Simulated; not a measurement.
## SiN2H6: molecular dynamics (part 1 of 5)

The run: molecular dynamics of SiN2H6. Method and program: RKS B3LYP/def2-SVP.

It belongs to a series of runs on one base structure; here: dynamics from the highest image of the converged band. Figures and captions count atoms from 1; the log counts them from 0 in places.

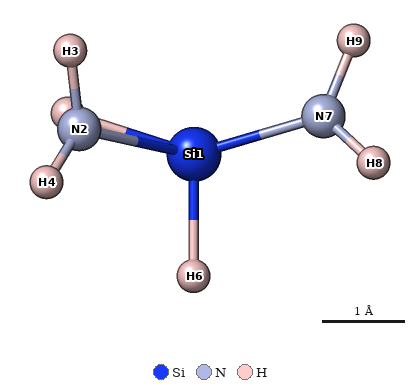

Fig. 1: The starting structure (ball-and-stick view, seen at a tilt; atoms are numbered from 1 in the order of the input). Bond lengths as drawn: H–N 1.01 to 1.03 Å, H–Si 1.50 to 1.63 Å and N–Si 1.73 to 1.94 Å.

## Key numbers

```json
{"quantity": "outcome", "value": "finished"}
{"quantity": "mean temperature over the second half", "value": "918 K"}
{"quantity": "trajectory", "value": "200 steps, 100 fs"}
{"quantity": "ensemble", "value": "nve"}
{"quantity": "temperature in the input", "value": "100.0 K"}
{"quantity": "time step", "value": "0.5 fs"}
{"quantity": "potential energy (last step)", "value": "−10950.1160 eV"}
{"quantity": "mean-field energy (last step)", "value": "−10950.1160 eV"}
{"quantity": "largest force (length of the vector) (last step)", "value": "4.485 eV/Å"}
{"quantity": "hardware", "value": "1 thread of AMD EPYC (Zen 3), 32 GiB of memory available, shared host"}
{"quantity": "wall time", "value": "5.7 min"}
{"quantity": "peak memory", "value": "0.17 GiB"}
```

So short a trajectory is not equilibrated.

## Input
```yaml
crystal:
  periodic: [false, false, false]
  atoms:
    - { symbol: Si, position_ang: [0.283591, -0.1367, -0.302725] }
    - { symbol: "N", position_ang: [1.034413, -0.045279, 1.481336] }
    - { symbol: H, position_ang: [1.465335, -0.902211, 1.830318] }
    - { symbol: H, position_ang: [0.764972, 0.565049, 2.262887] }
    - { symbol: H, position_ang: [1.768472, 0.127562, 0.322973] }
    - { symbol: H, position_ang: [-0.486973, 1.148, -0.211708] }
    - { symbol: "N", position_ang: [-0.927329, -1.35104, -0.541726] }
    - { symbol: H, position_ang: [-1.909301, -1.239967, -0.305734] }
    - { symbol: H, position_ang: [-0.703181, -2.294914, -0.834822] }
basis:
  gaussian: { orbitals: def2-SVP }
hamiltonian:
  xc: b3lyp
md:
  timestep: 0.5
  n_steps: 200
  ensemble: nve
  temperature: 100.0
  initial_velocities: maxwell_boltzmann
  seed: 5229
```

Launch command:
```bash
dft run input.yaml --threads 1 --pin off --max-ram 2048MiB --backend cpu --events-out ev --progress --plain --runs-dir out
```

## What the program printed
```
Engine: dft, x86_64-unknown-linux-gnu
Functional definition: B3LYP
  parameter a0 = 0.2
  parameter ax = 0.72
  parameter ac = 0.81
  exchange = (1 - a0 - ax)*slater_x + ax*b88_x + a0*exact_x
  correlation = (1 - ac)*vwn_rpa_c + ac*lyp_c
821 factors; integrals over basis functions are off by at most 4.3e-4 eV
mean field evaluation 1: about -10939.0069 eV, gradient 7.2e1 eV
mean field evaluation 2: about -10919.7215 eV, gradient 1.1e2 eV
mean field evaluation 4: about -10949.2756 eV, gradient 9.7e0 eV
mean field evaluation 8: about -10949.5032 eV, gradient 2.6e-1 eV
mean field evaluation 16: about -10949.5034 eV, gradient 3.5e-5 eV
mean field -10949.50341931 eV, -402.3868288197 hartree, gradient 3.5e-5 eV, S^2 0.000000; 0 other end points of the search recorded, 0 dependent functions left out
the calculation of the forces begins
reference -10949.50366069 eV, -402.3868376904 hartree; 17, 17 occupied and 59, 59 virtual orbitals, 821 factors
md step     0: t =     0.00 fs  T =   100.0 K  F+E_penalty+E_count = -10949.50341931 eV  E_kin = 0.090482 eV  conserved = -10949.41293731 eV  (25 SCF iters)
these checks for a lower state are left out or cut short: starts, cluster_reference, orbital_swaps, neighbouring_geometries, increment
821 factors; integrals over basis functions are off by at most 4.4e-4 eV
mean field -10949.50113547 eV, -402.3867448901 hartree, gradient 2.6e-5 eV, S^2 0.000000; 0 other end points of the search recorded, 0 dependent functions left out
the calculation of the forces begins
reference -10949.50137708 eV, -402.3867537690 hartree; 17, 17 occupied and 59, 59 virtual orbitals, 821 factors
md step     1: t =     0.50 fs  T =    97.5 K  F+E_penalty+E_count = -10949.50113547 eV  E_kin = 0.088238 eV  conserved = -10949.41289785 eV  (25 SCF iters)
[... from here on the SCF iterations and repeated set-up lines of each step are left out, up to the last step ...]
md step     2: t =     1.00 fs  T =    90.9 K  F+E_penalty+E_count = -10949.49500798 eV  E_kin = 0.082240 eV  conserved = -10949.41276792 eV  (25 SCF iters)
md step     3: t =     1.50 fs  T =    82.3 K  F+E_penalty+E_count = -10949.48710340 eV  E_kin = 0.074503 eV  conserved = -10949.41260015 eV  (23 SCF iters)
md step     4: t =     2.00 fs  T =    74.7 K  F+E_penalty+E_count = -10949.48004479 eV  E_kin = 0.067573 eV  conserved = -10949.41247156 eV  (23 SCF iters)
md step     5: t =     2.50 fs  T =    70.1 K  F+E_penalty+E_count = -10949.47583491 eV  E_kin = 0.063394 eV  conserved = -10949.41244086 eV  (22 SCF iters)
md step     6: t =     3.00 fs  T =    69.0 K  F+E_penalty+E_count = -10949.47496044 eV  E_kin = 0.062445 eV  conserved = -10949.41251504 eV  (22 SCF iters)
md step     7: t =     3.50 fs  T =    70.3 K  F+E_penalty+E_count = -10949.47628393 eV  E_kin = 0.063637 eV  conserved = -10949.41264663 eV  (23 SCF iters)
md step     8: t =     4.00 fs  T =    71.8 K  F+E_penalty+E_count = -10949.47776243 eV  E_kin = 0.064998 eV  conserved = -10949.41276430 eV  (23 SCF iters)
md step     9: t =     4.50 fs  T =    71.5 K  F+E_penalty+E_count = -10949.47754290 eV  E_kin = 0.064731 eV  conserved = -10949.41281163 eV  (23 SCF iters)
md step    10: t =     5.00 fs  T =    68.6 K  F+E_penalty+E_count = -10949.47484794 eV  E_kin = 0.062079 eV  conserved = -10949.41276943 eV  (23 SCF iters)
md step    11: t =     5.50 fs  T =    63.7 K  F+E_penalty+E_count = -10949.47029684 eV  E_kin = 0.057641 eV  conserved = -10949.41265582 eV  (23 SCF iters)
md step    12: t =     6.00 fs  T =    58.7 K  F+E_penalty+E_count = -10949.46564160 eV  E_kin = 0.053129 eV  conserved = -10949.41251236 eV  (22 SCF iters)
md step    13: t =     6.50 fs  T =    56.1 K  F+E_penalty+E_count = -10949.46311959 eV  E_kin = 0.050732 eV  conserved = -10949.41238709 eV  (23 SCF iters)
md step    14: t =     7.00 fs  T =    57.9 K  F+E_penalty+E_count = -10949.46469620 eV  E_kin = 0.052378 eV  conserved = -10949.41231791 eV  (23 SCF iters)
md step    15: t =     7.50 fs  T =    65.4 K  F+E_penalty+E_count = -10949.47146348 eV  E_kin = 0.059144 eV  conserved = -10949.41231951 eV  (23 SCF iters)
md step    16: t =     8.00 fs  T =    78.5 K  F+E_penalty+E_count = -10949.48340565 eV  E_kin = 0.071027 eV  conserved = -10949.41237816 eV  (23 SCF iters)
md step    17: t =     8.50 fs  T =    96.3 K  F+E_penalty+E_count = -10949.49963026 eV  E_kin = 0.087178 eV  conserved = -10949.41245190 eV  (25 SCF iters)
md step    18: t =     9.00 fs  T =   117.8 K  F+E_penalty+E_count = -10949.51902911 eV  E_kin = 0.106544 eV  conserved = -10949.41248472 eV  (25 SCF iters)
md step    19: t =     9.50 fs  T =   142.3 K  F+E_penalty+E_count = -10949.54116181 eV  E_kin = 0.128736 eV  conserved = -10949.41242599 eV  (25 SCF iters)
md step    20: t =    10.00 fs  T =   171.1 K  F+E_penalty+E_count = -10949.56704682 eV  E_kin = 0.154793 eV  conserved = -10949.41225377 eV  (25 SCF iters)
md step    21: t =    10.50 fs  T =   207.2 K  F+E_penalty+E_count = -10949.59949833 eV  E_kin = 0.187504 eV  conserved = -10949.41199430 eV  (24 SCF iters)
md step    22: t =    11.00 fs  T =   255.3 K  F+E_penalty+E_count = -10949.64272194 eV  E_kin = 0.230994 eV  conserved = -10949.41172812 eV  (24 SCF iters)
md step    23: t =    11.50 fs  T =   320.0 K  F+E_penalty+E_count = -10949.70110148 eV  E_kin = 0.289524 eV  conserved = -10949.41157704 eV  (24 SCF iters)
md step    24: t =    12.00 fs  T =   404.2 K  F+E_penalty+E_count = -10949.77740132 eV  E_kin = 0.365721 eV  conserved = -10949.41168019 eV  (24 SCF iters)
md step    25: t =    12.50 fs  T =   506.8 K  F+E_penalty+E_count = -10949.87077898 eV  E_kin = 0.458608 eV  conserved = -10949.41217110 eV  (25 SCF iters)
md step    26: t =    13.00 fs  T =   621.0 K  F+E_penalty+E_count = -10949.97499354 eV  E_kin = 0.561852 eV  conserved = -10949.41314137 eV  (25 SCF iters)
md step    27: t =    13.50 fs  T =   732.6 K  F+E_penalty+E_count = -10950.07742301 eV  E_kin = 0.662902 eV  conserved = -10949.41452099 eV  (25 SCF iters)
md step    28: t =    14.00 fs  T =   823.1 K  F+E_penalty+E_count = -10950.16063352 eV  E_kin = 0.744795 eV  conserved = -10949.41583852 eV  (25 SCF iters)
md step    29: t =    14.50 fs  T =   877.0 K  F+E_penalty+E_count = -10950.20962258 eV  E_kin = 0.793520 eV  conserved = -10949.41610275 eV  (25 SCF iters)
md step    30: t =    15.00 fs  T =   896.4 K  F+E_penalty+E_count = -10950.22549262 eV  E_kin = 0.811036 eV  conserved = -10949.41445683 eV  (24 SCF iters)
md step    31: t =    15.50 fs  T =   910.3 K  F+E_penalty+E_count = -10950.23540862 eV  E_kin = 0.823663 eV  conserved = -10949.41174535 eV  (24 SCF iters)
md step    32: t =    16.00 fs  T =   959.1 K  F+E_penalty+E_count = -10950.27858814 eV  E_kin = 0.867840 eV  conserved = -10949.41074848 eV  (23 SCF iters)
md step    33: t =    16.50 fs  T =  1056.0 K  F+E_penalty+E_count = -10950.36850821 eV  E_kin = 0.955515 eV  conserved = -10949.41299293 eV  (24 SCF iters)
md step    34: t =    17.00 fs  T =  1168.3 K  F+E_penalty+E_count = -10950.47351647 eV  E_kin = 1.057059 eV  conserved = -10949.41645704 eV  (24 SCF iters)
md step    35: t =    17.50 fs  T =  1244.0 K  F+E_penalty+E_count = -10950.54393766 eV  E_kin = 1.125607 eV  conserved = -10949.41833081 eV  (24 SCF iters)
md step    36: t =    18.00 fs  T =  1252.2 K  F+E_penalty+E_count = -10950.55099762 eV  E_kin = 1.133037 eV  conserved = -10949.41796068 eV  (24 SCF iters)
md step    37: t =    18.50 fs  T =  1195.5 K  F+E_penalty+E_count = -10950.49805905 eV  E_kin = 1.081741 eV  conserved = -10949.41631757 eV  (24 SCF iters)
md step    38: t =    19.00 fs  T =  1098.4 K  F+E_penalty+E_count = -10950.40832709 eV  E_kin = 0.993879 eV  conserved = -10949.41444823 eV  (24 SCF iters)
md step    39: t =    19.50 fs  T =   991.1 K  F+E_penalty+E_count = -10950.30970679 eV  E_kin = 0.896812 eV  conserved = -10949.41289468 eV  (24 SCF iters)
md step    40: t =    20.00 fs  T =   900.0 K  F+E_penalty+E_count = -10950.22617397 eV  E_kin = 0.814360 eV  conserved = -10949.41181380 eV  (24 SCF iters)
md step    41: t =    20.50 fs  T =   843.9 K  F+E_penalty+E_count = -10950.17480507 eV  E_kin = 0.763603 eV  conserved = -10949.41120179 eV  (26 SCF iters)
md step    42: t =    21.00 fs  T =   833.8 K  F+E_penalty+E_count = -10950.16543633 eV  E_kin = 0.754420 eV  conserved = -10949.41101649 eV  (24 SCF iters)
md step    43: t =    21.50 fs  T =   873.0 K  F+E_penalty+E_count = -10950.20110548 eV  E_kin = 0.789886 eV  conserved = -10949.41121997 eV  (24 SCF iters)
md step    44: t =    22.00 fs  T =   957.9 K  F+E_penalty+E_count = -10950.27856112 eV  E_kin = 0.866762 eV  conserved = -10949.41179946 eV  (24 SCF iters)
md step    45: t =    22.50 fs  T =  1078.3 K  F+E_penalty+E_count = -10950.38849779 eV  E_kin = 0.975712 eV  conserved = -10949.41278618 eV  (24 SCF iters)
md step    46: t =    23.00 fs  T =  1216.8 K  F+E_penalty+E_count = -10950.51527093 eV  E_kin = 1.101025 eV  conserved = -10949.41424601 eV  (24 SCF iters)
md step    47: t =    23.50 fs  T =  1348.5 K  F+E_penalty+E_count = -10950.63634401 eV  E_kin = 1.220167 eV  conserved = -10949.41617675 eV  (24 SCF iters)
md step    48: t =    24.00 fs  T =  1442.2 K  F+E_penalty+E_count = -10950.72314187 eV  E_kin = 1.304895 eV  conserved = -10949.41824659 eV  (24 SCF iters)
md step    49: t =    24.50 fs  T =  1467.4 K  F+E_penalty+E_count = -10950.74717313 eV  E_kin = 1.327728 eV  conserved = -10949.41944492 eV  (24 SCF iters)
md step    50: t =    25.00 fs  T =  1412.0 K  F+E_penalty+E_count = -10950.69580459 eV  E_kin = 1.277600 eV  conserved = -10949.41820477 eV  (24 SCF iters)
md step    51: t =    25.50 fs  T =  1304.0 K  F+E_penalty+E_count = -10950.59389623 eV  E_kin = 1.179875 eV  conserved = -10949.41402168 eV  (24 SCF iters)
md step    52: t =    26.00 fs  T =  1212.7 K  F+E_penalty+E_count = -10950.50700982 eV  E_kin = 1.097281 eV  conserved = -10949.40972915 eV  (24 SCF iters)
md step    53: t =    26.50 fs  T =  1203.2 K  F+E_penalty+E_count = -10950.49831631 eV  E_kin = 1.088636 eV  conserved = -10949.40967997 eV  (24 SCF iters)
md step    54: t =    27.00 fs  T =  1276.3 K  F+E_penalty+E_count = -10950.56872681 eV  E_kin = 1.154865 eV  conserved = -10949.41386199 eV  (24 SCF iters)
md step    55: t =    27.50 fs  T =  1369.2 K  F+E_penalty+E_count = -10950.65683795 eV  E_kin = 1.238903 eV  conserved = -10949.41793454 eV  (24 SCF iters)
md step    56: t =    28.00 fs  T =  1414.1 K  F+E_penalty+E_count = -10950.69857074 eV  E_kin = 1.279485 eV  conserved = -10949.41908576 eV  (24 SCF iters)
md step    57: t =    28.50 fs  T =  1384.2 K  F+E_penalty+E_count = -10950.67025567 eV  E_kin = 1.252455 eV  conserved = -10949.41780105 eV  (24 SCF iters)
md step    58: t =    29.00 fs  T =  1293.3 K  F+E_penalty+E_count = -10950.58584176 eV  E_kin = 1.170209 eV  conserved = -10949.41563298 eV  (24 SCF iters)
md step    59: t =    29.50 fs  T =  1173.5 K  F+E_penalty+E_count = -10950.47540114 eV  E_kin = 1.061776 eV  conserved = -10949.41362491 eV  (24 SCF iters)
md step    60: t =    30.00 fs  T =  1057.2 K  F+E_penalty+E_count = -10950.36874883 eV  E_kin = 0.956578 eV  conserved = -10949.41217035 eV  (24 SCF iters)
md step    61: t =    30.50 fs  T =   969.3 K  F+E_penalty+E_count = -10950.28832788 eV  E_kin = 0.877013 eV  conserved = -10949.41131518 eV  (24 SCF iters)
md step    62: t =    31.00 fs  T =   924.7 K  F+E_penalty+E_count = -10950.24767647 eV  E_kin = 0.836684 eV  conserved = -10949.41099266 eV  (24 SCF iters)
md step    63: t =    31.50 fs  T =   929.3 K  F+E_penalty+E_count = -10950.25199307 eV  E_kin = 0.840850 eV  conserved = -10949.41114340 eV  (26 SCF iters)
md step    64: t =    32.00 fs  T =   980.4 K  F+E_penalty+E_count = -10950.29886516 eV  E_kin = 0.887092 eV  conserved = -10949.41177342 eV  (24 SCF iters)
md step    65: t =    32.50 fs  T =  1066.8 K  F+E_penalty+E_count = -10950.37823502 eV  E_kin = 0.965271 eV  conserved = -10949.41296420 eV  (24 SCF iters)
md step    66: t =    33.00 fs  T =  1167.9 K  F+E_penalty+E_count = -10950.47151754 eV  E_kin = 1.056721 eV  conserved = -10949.41479636 eV  (24 SCF iters)
md step    67: t =    33.50 fs  T =  1253.4 K  F+E_penalty+E_count = -10950.55118162 eV  E_kin = 1.134070 eV  conserved = -10949.41711153 eV  (24 SCF iters)
md step    68: t =    34.00 fs  T =  1288.0 K  F+E_penalty+E_count = -10950.58449040 eV  E_kin = 1.165406 eV  conserved = -10949.41908398 eV  (24 SCF iters)
md step    69: t =    34.50 fs  T =  1247.0 K  F+E_penalty+E_count = -10950.54728914 eV  E_kin = 1.128310 eV  conserved = -10949.41897864 eV  (24 SCF iters)
md step    70: t =    35.00 fs  T =  1142.7 K  F+E_penalty+E_count = -10950.44927352 eV  E_kin = 1.033936 eV  conserved = -10949.41533755 eV  (24 SCF iters)
md step    71: t =    35.50 fs  T =  1039.8 K  F+E_penalty+E_count = -10950.35086481 eV  E_kin = 0.940814 eV  conserved = -10949.41005083 eV  (24 SCF iters)
md step    72: t =    36.00 fs  T =  1019.3 K  F+E_penalty+E_count = -10950.33088040 eV  E_kin = 0.922323 eV  conserved = -10949.40855759 eV  (24 SCF iters)
md step    73: t =    36.50 fs  T =  1102.4 K  F+E_penalty+E_count = -10950.41035232 eV  E_kin = 0.997470 eV  conserved = -10949.41288264 eV  (23 SCF iters)
md step    74: t =    37.00 fs  T =  1223.9 K  F+E_penalty+E_count = -10950.52574889 eV  E_kin = 1.107412 eV  conserved = -10949.41833736 eV  (24 SCF iters)
md step    75: t =    37.50 fs  T =  1295.6 K  F+E_penalty+E_count = -10950.59272916 eV  E_kin = 1.172305 eV  conserved = -10949.42042399 eV  (24 SCF iters)
md step    76: t =    38.00 fs  T =  1274.6 K  F+E_penalty+E_count = -10950.57238708 eV  E_kin = 1.153310 eV  conserved = -10949.41907711 eV  (24 SCF iters)
md step    77: t =    38.50 fs  T =  1173.2 K  F+E_penalty+E_count = -10950.47785808 eV  E_kin = 1.061568 eV  conserved = -10949.41628970 eV  (24 SCF iters)
md step    78: t =    39.00 fs  T =  1032.0 K  F+E_penalty+E_count = -10950.34744627 eV  E_kin = 0.933806 eV  conserved = -10949.41363995 eV  (24 SCF iters)
md step    79: t =    39.50 fs  T =   893.5 K  F+E_penalty+E_count = -10950.22028034 eV  E_kin = 0.808459 eV  conserved = -10949.41182089 eV  (24 SCF iters)
md step    80: t =    40.00 fs  T =   788.5 K  F+E_penalty+E_count = -10950.12434335 eV  E_kin = 0.713411 eV  conserved = -10949.41093227 eV  (24 SCF iters)
md step    81: t =    40.50 fs  T =   732.8 K  F+E_penalty+E_count = -10950.07382546 eV  E_kin = 0.663043 eV  conserved = -10949.41078282 eV  (24 SCF iters)
md step    82: t =    41.00 fs  T =   729.7 K  F+E_penalty+E_count = -10950.07136540 eV  E_kin = 0.660235 eV  conserved = -10949.41113004 eV  (25 SCF iters)
md step    83: t =    41.50 fs  T =   773.2 K  F+E_penalty+E_count = -10950.11146356 eV  E_kin = 0.699606 eV  conserved = -10949.41185783 eV  (25 SCF iters)
md step    84: t =    42.00 fs  T =   850.2 K  F+E_penalty+E_count = -10950.18234957 eV  E_kin = 0.769319 eV  conserved = -10949.41303082 eV  (24 SCF iters)
md step    85: t =    42.50 fs  T =   940.2 K  F+E_penalty+E_count = -10950.26549812 eV  E_kin = 0.850721 eV  conserved = -10949.41477729 eV  (26 SCF iters)
md step    86: t =    43.00 fs  T =  1014.2 K  F+E_penalty+E_count = -10950.33465281 eV  E_kin = 0.917686 eV  conserved = -10949.41696638 eV  (24 SCF iters)
md step    87: t =    43.50 fs  T =  1039.5 K  F+E_penalty+E_count = -10950.35926702 eV  E_kin = 0.940554 eV  conserved = -10949.41871298 eV  (24 SCF iters)
md step    88: t =    44.00 fs  T =   995.7 K  F+E_penalty+E_count = -10950.31913478 eV  E_kin = 0.900938 eV  conserved = -10949.41819679 eV  (24 SCF iters)
md step    89: t =    44.50 fs  T =   902.2 K  F+E_penalty+E_count = -10950.23045077 eV  E_kin = 0.816286 eV  conserved = -10949.41416473 eV  (24 SCF iters)
md step    90: t =    45.00 fs  T =   828.8 K  F+E_penalty+E_count = -10950.15904205 eV  E_kin = 0.749892 eV  conserved = -10949.40914973 eV  (24 SCF iters)
md step    91: t =    45.50 fs  T =   851.6 K  F+E_penalty+E_count = -10950.17923417 eV  E_kin = 0.770526 eV  conserved = -10949.40870848 eV  (24 SCF iters)
md step    92: t =    46.00 fs  T =   976.1 K  F+E_penalty+E_count = -10950.29694899 eV  E_kin = 0.883192 eV  conserved = -10949.41375741 eV  (24 SCF iters)
md step    93: t =    46.50 fs  T =  1126.3 K  F+E_penalty+E_count = -10950.43796664 eV  E_kin = 1.019087 eV  conserved = -10949.41887970 eV  (24 SCF iters)
md step    94: t =    47.00 fs  T =  1217.9 K  F+E_penalty+E_count = -10950.52210911 eV  E_kin = 1.101977 eV  conserved = -10949.42013189 eV  (24 SCF iters)
md step    95: t =    47.50 fs  T =  1220.7 K  F+E_penalty+E_count = -10950.52268975 eV  E_kin = 1.104475 eV  conserved = -10949.41821433 eV  (24 SCF iters)
md step    96: t =    48.00 fs  T =  1156.5 K  F+E_penalty+E_count = -10950.46184363 eV  E_kin = 1.046390 eV  conserved = -10949.41545377 eV  (24 SCF iters)
md step    97: t =    48.50 fs  T =  1066.1 K  F+E_penalty+E_count = -10950.37803415 eV  E_kin = 0.964668 eV  conserved = -10949.41336574 eV  (24 SCF iters)
md step    98: t =    49.00 fs  T =   983.7 K  F+E_penalty+E_count = -10950.30234062 eV  E_kin = 0.890037 eV  conserved = -10949.41230361 eV  (24 SCF iters)
md step    99: t =    49.50 fs  T =   927.8 K  F+E_penalty+E_count = -10950.25149451 eV  E_kin = 0.839524 eV  conserved = -10949.41197004 eV  (24 SCF iters)
md step   100: t =    50.00 fs  T =   905.4 K  F+E_penalty+E_count = -10950.23118131 eV  E_kin = 0.819200 eV  conserved = -10949.41198157 eV  (24 SCF iters)
md step   101: t =    50.50 fs  T =   916.4 K  F+E_penalty+E_count = -10950.24133129 eV  E_kin = 0.829159 eV  conserved = -10949.41217272 eV  (24 SCF iters)
md step   102: t =    51.00 fs  T =   957.1 K  F+E_penalty+E_count = -10950.27863767 eV  E_kin = 0.866019 eV  conserved = -10949.41261828 eV  (24 SCF iters)
md step   103: t =    51.50 fs  T =  1019.2 K  F+E_penalty+E_count = -10950.33568543 eV  E_kin = 0.922175 eV  conserved = -10949.41351079 eV  (24 SCF iters)
md step   104: t =    52.00 fs  T =  1087.0 K  F+E_penalty+E_count = -10950.39848348 eV  E_kin = 0.983510 eV  conserved = -10949.41497371 eV  (24 SCF iters)
md step   105: t =    52.50 fs  T =  1136.8 K  F+E_penalty+E_count = -10950.44535786 eV  E_kin = 1.028571 eV  conserved = -10949.41678698 eV  (24 SCF iters)
md step   106: t =    53.00 fs  T =  1142.0 K  F+E_penalty+E_count = -10950.45137983 eV  E_kin = 1.033327 eV  conserved = -10949.41805303 eV  (24 SCF iters)
md step   107: t =    53.50 fs  T =  1089.0 K  F+E_penalty+E_count = -10950.40263738 eV  E_kin = 0.985376 eV  conserved = -10949.41726184 eV  (25 SCF iters)
md step   108: t =    54.00 fs  T =   998.8 K  F+E_penalty+E_count = -10950.31744329 eV  E_kin = 0.903716 eV  conserved = -10949.41372681 eV  (24 SCF iters)
md step   109: t =    54.50 fs  T =   931.2 K  F+E_penalty+E_count = -10950.25240946 eV  E_kin = 0.842565 eV  conserved = -10949.40984462 eV  (24 SCF iters)
md step   110: t =    55.00 fs  T =   945.2 K  F+E_penalty+E_count = -10950.26503476 eV  E_kin = 0.855235 eV  conserved = -10949.40979969 eV  (27 SCF iters)
```
